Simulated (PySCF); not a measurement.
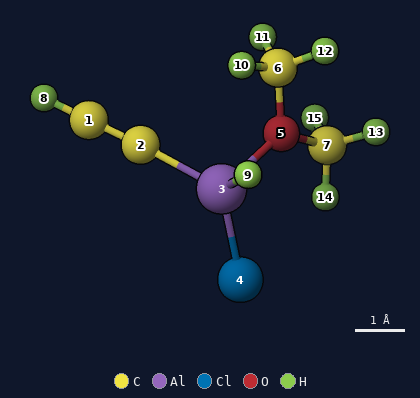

*The structure (ball-and-stick view, seen at a tilt; atoms are numbered from 1 in the order of the input). Sticks mark near contacts.*

Run report: C4H8AlClO, NMR shielding calculation

System: C4H8AlClO.
Method: GIAO PBE0/pcSseg-1 NMR shielding, non-relativistic, gas phase (PySCF 2.14.0).

The geometry comes from this level: GFN2-xTB, coordinate held. Figures and captions count atoms from 1; the log counts them from 0 in places.

## Input file
```
{"job": {"kind": "nmr", "xc": "PBE0", "basis": "pcSseg-1", "every": 1, "pop": false}, "charge": 0, "multiplicity": 1}
C      3.115148     1.020575    -0.049769
C      2.157411     0.432489    -0.498539
Al     0.668014    -0.539977    -1.336994
Cl     0.776612    -2.576088    -1.509498
O     -0.647877    -0.256114     0.044139
C     -0.914187     1.106258     0.295980
C     -1.383796    -1.138393     0.864835
H      3.944065     1.540425     0.347439
H     -0.100728     0.192715    -2.468730
H     -0.299701     1.671897    -0.402878
H     -0.638795     1.370513     1.320144
H     -1.970163     1.332535     0.127283
H     -2.458272    -1.002671     0.709871
H     -1.097143    -2.148962     0.578946
H     -1.143504    -0.974010     1.919283
```

The first line tells a small driver script what to run in PySCF; the rest is the geometry in Å.

Command:
```bash
OMP_NUM_THREADS=1 python <driver script> task.json out
```

## Log
```
coarse grid: 13640 points
cycle   1  E = -934.3920609984  dE =  6.339e-01  |g| = 5.354e-01  |ddm| = 3.386e+00
cycle   2  E = -934.3759559658  dE =  1.611e-02  |g| = 6.201e-01  |ddm| = 1.075e+00
cycle   3  E = -934.4535966378  dE = -7.764e-02  |g| = 1.628e-01  |ddm| = 5.282e-01
cycle   4  E = -934.4592039797  dE = -5.607e-03  |g| = 5.656e-02  |ddm| = 1.412e-01
cycle   5  E = -934.4599097527  dE = -7.058e-04  |g| = 2.140e-02  |ddm| = 4.757e-02
cycle   6  E = -934.4600045423  dE = -9.479e-05  |g| = 3.129e-03  |ddm| = 1.557e-02
cycle   7  E = -934.4600065927  dE = -2.050e-06  |g| = 6.532e-04  |ddm| = 3.177e-03
final grid: 122656 points
cycle   8  E = -934.5110144134  dE = -3.248e-05  |g| = 1.098e-02  |ddm| = 2.608e-02
cycle   9  E = -934.5109990359  dE =  1.538e-05  |g| = 1.458e-02  |ddm| = 1.354e-02
cycle  10  E = -934.5110359049  dE = -3.687e-05  |g| = 1.493e-03  |ddm| = 7.809e-03
cycle  11  E = -934.5110363521  dE = -4.473e-07  |g| = 3.142e-04  |ddm| = 1.308e-03
cycle  12  E = -934.5110363646  dE = -1.241e-08  |g| = 2.089e-04  |ddm| = 3.183e-04
cycle  13  E = -934.5110363754  dE = -1.088e-08  |g| = 3.384e-05  |ddm| = 1.501e-04
cycle  14  E = -934.5110363757  dE = -2.760e-10  |g| = 5.305e-06  |ddm| = 3.124e-05
```

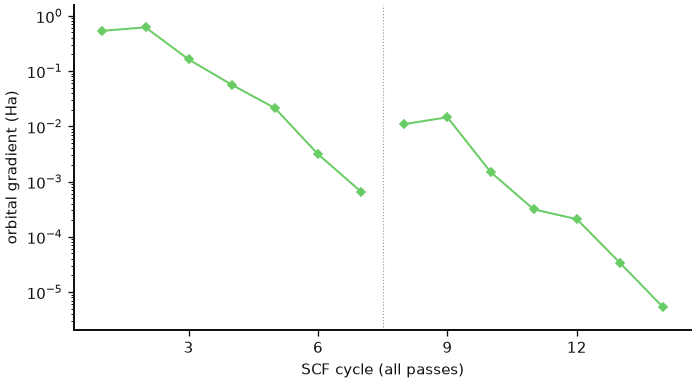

*Convergence of the self-consistent field: orbital gradient against the SCF cycle. The dotted line marks the change from a coarse to the final integration grid.*

The first 7 cycles use a coarse grid, the final grid takes over at cycle 8, and the field converges after 14 cycles in all.

```
converged SCF energy = -934.5110363757

GIAO shielding tensors (ppm)
atom      isotropic    diamagn.    paramagn.     s11        s22        s33       span
  0 C       87.154     262.016    -174.862     -3.418      0.144    264.735    268.154
  1 C       86.345     256.346    -170.001    -13.878    -13.321    286.233    300.111
  2 Al     443.855     796.453    -352.598    406.099    443.811    481.655     75.556
  3 Cl     981.175    1149.775    -168.600    897.300   1005.409   1040.816    143.516
  4 O      335.668     402.061     -66.393    301.813    333.963    371.228     69.415
  5 C      125.742     247.373    -121.630     95.121    102.759    179.347     84.225
  6 C      126.623     244.540    -117.917     94.963     99.723    185.184     90.220
  7 H       30.274      33.688      -3.414     24.650     24.862     41.311     16.661
  8 H       27.899      29.887      -1.988     24.493     25.879     33.326      8.834
  9 H       27.062      30.605      -3.542     22.366     26.714     32.108      9.742
 10 H       28.251      30.785      -2.535     24.686     25.798     34.268      9.582
 11 H       28.413      29.881      -1.468     24.640     25.646     34.953     10.313
 12 H       28.350      28.641      -0.290     24.721     25.304     35.026     10.305
 13 H       27.040      29.220      -2.179     21.072     28.275     31.773     10.702
 14 H       28.247      29.467      -1.220     24.528     25.539     34.675     10.147
```

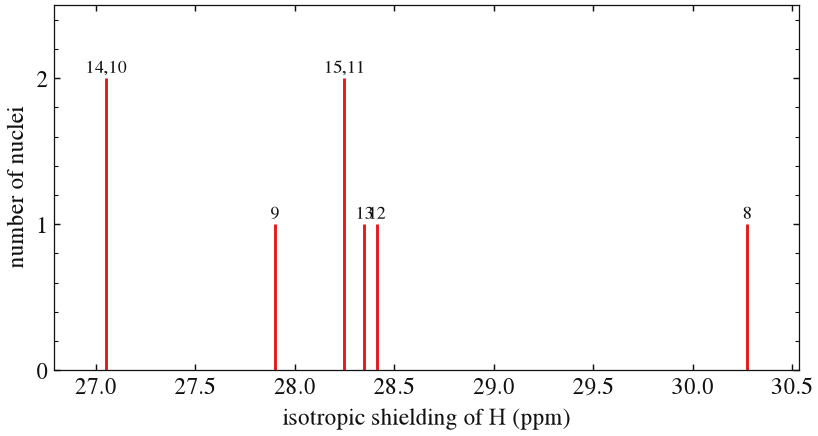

*Isotropic shieldings of the hydrogen nuclei in this fixed geometry, labelled by atom number; shielding grows to the right, so chemical shift grows to the left.*

The least shielded is H14 (27.0 ppm), the most shielded H8 (30.3 ppm).

## Key numbers

```tsv
quantity	value
outcome	converged
total energy	−934.511036 hartree
HOMO	−7.63 eV
LUMO	0.20 eV
dipole moment	5.92 D
isotropic shielding, C	86.3 to 126.6 ppm
isotropic shielding, Al	443.9 ppm
isotropic shielding, Cl	981.2 ppm
isotropic shielding, O	335.7 ppm
isotropic shielding, H	27.0 to 30.3 ppm
hardware	1 CPU thread, shared host
wall time	23 s
peak memory	0.81 GiB
```

Hardware: one thread of Intel Xeon at 2.8 GHz. The machine was shared with other jobs.
